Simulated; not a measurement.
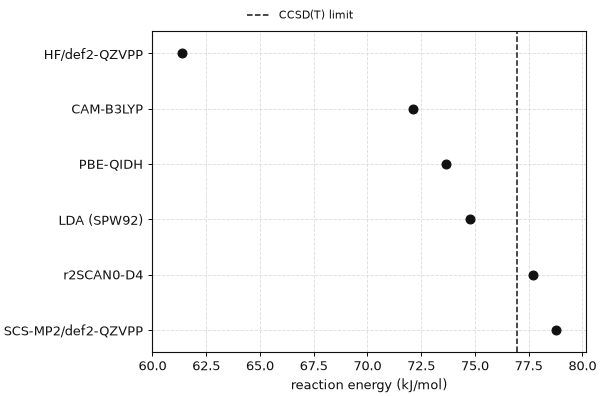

Electronic reaction energy of AlPNH₄F ([NH2][Al]([F])[PH2]) + H₂ ([H][H]) → AlPH₃F ([F][AlH][PH2]) + NH₃ (N) (SMILES in brackets) at several levels (functionals in def2-TZVPP unless a basis is named), isolated molecules at PBE0-D4 triple-zeta geometries, minima by their frequencies, no zero-point or thermal terms. The line is frozen-core CCSD(T) at the basis limit (MP2 extrapolated from triple and quadruple zeta, plus CCSD(T) less MP2 in a smaller set). PBE-QIDH holds a correlation term that converges slowly with the basis, so part of the distance to the limit is basis error. No dispersion term is added to CAM-B3LYP and PBE-QIDH. The distance of SCS-MP2/def2-QZVPP to the limit includes basis error.

### Which level comes closest to the line (CCSD(T) limit), and which misses most?

Closest r2SCAN0-D4 (77.7 kJ/mol), against 77.0 kJ/mol; farthest HF/def2-QZVPP (61.4 kJ/mol).

### What do zero-point energy and temperature add?

Zero-point change 13.4 kJ/mol; at 298.15 K and 1 bar the CCSD(T) limit plus thermal terms gives an enthalpy of reaction of 87.5 and a free energy of 79.8 kJ/mol (harmonic PBE0-D4 modes, ideal gas).
